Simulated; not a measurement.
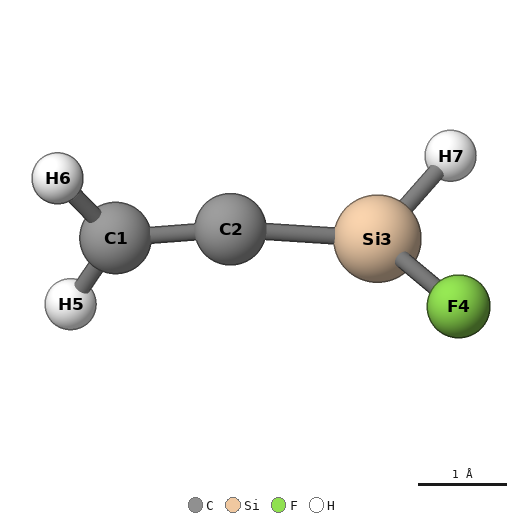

Atoms carry their numbers in the input. The geometry was computed by an optimisation with PBE-D4/def2-SVP. No frequency run is at hand to confirm it as a minimum.

What are the angles C2–C1–H5, C2–C1–H6, H5–C1–H6, C1–C2–Si3, C2–Si3–F4, C2–Si3–H7, F4–Si3–H7?

```csv
angle,degrees
C2–C1–H5,123.2
C2–C1–H6,121.4
H5–C1–H6,115.4
C1–C2–Si3,168.1
C2–Si3–F4,122.0
C2–Si3–H7,124.8
F4–Si3–H7,109.4
```

Run time: the run behind this (7 atoms in its input) took 27 s of wall time on 2 threads of Arm Neoverse V1. The host was shared, and the program was a development build.
